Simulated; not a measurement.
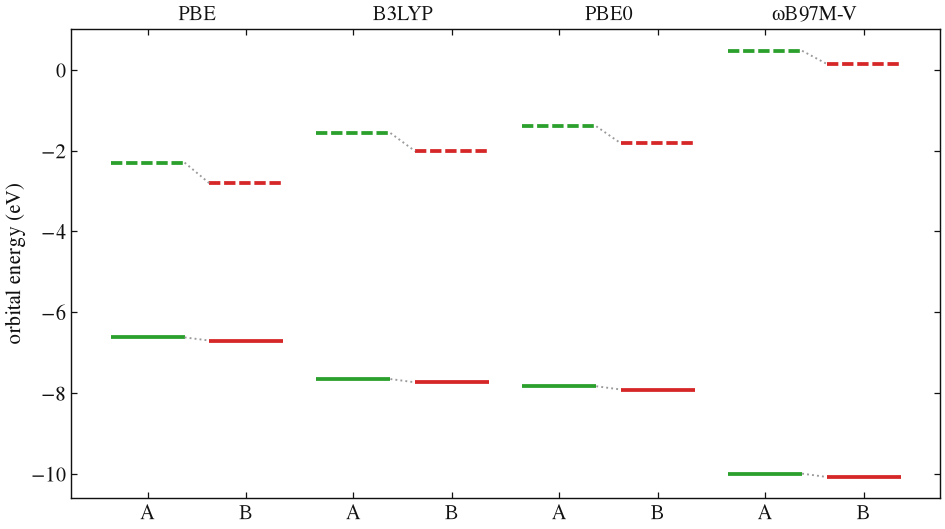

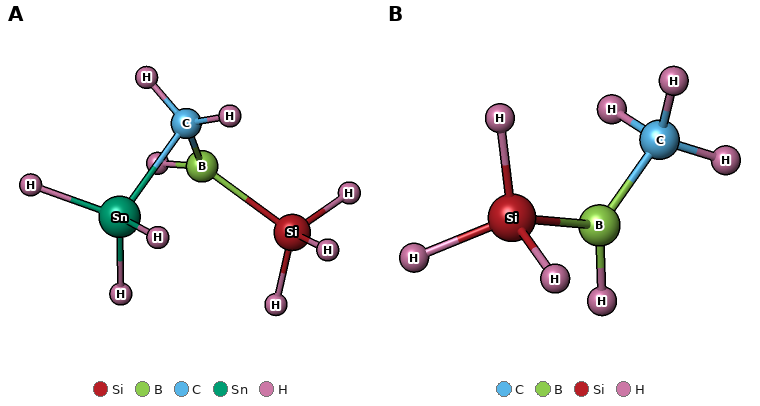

One change: A, CH₉BSiSn (SMILES [SiH3]B[CH2][SnH3]), becomes B, CH₇BSi (SMILES CB[SiH3]). SnH₃ on C is replaced by H. HOMO (solid) and LUMO (dashed) computed in def2-TZVPP at PBE0-D4/def2-TZVP geometries, both minima by their frequencies, gas phase. Empty levels above zero depend strongly on the basis.

What does the change do to HOMO and LUMO?

PBE: the HOMO falls by 0.08 eV, the LUMO falls by 0.51 eV, and the separation goes from 4.33 to 3.89 eV. B3LYP: the HOMO falls by 0.08 eV, the LUMO falls by 0.45 eV, and the separation goes from 6.09 to 5.72 eV. PBE0: the HOMO falls by 0.08 eV, the LUMO falls by 0.42 eV, and the separation goes from 6.43 to 6.09 eV. ωB97M-V: the HOMO falls by 0.08 eV, the LUMO falls by 0.33 eV, and the separation goes from 10.47 to 10.22 eV.

Do the functionals agree on the effect?

They agree on the direction for both levels; the HOMO shift lies between −0.08 and −0.08 eV and the LUMO shift between −0.51 and −0.33 eV, while the separations themselves differ by up to 6.3 eV between functionals.

Caveats: core potentials past krypton; spin-orbit coupling is left out, and with Sn it can shift these values; one conformer of each flexible molecule.
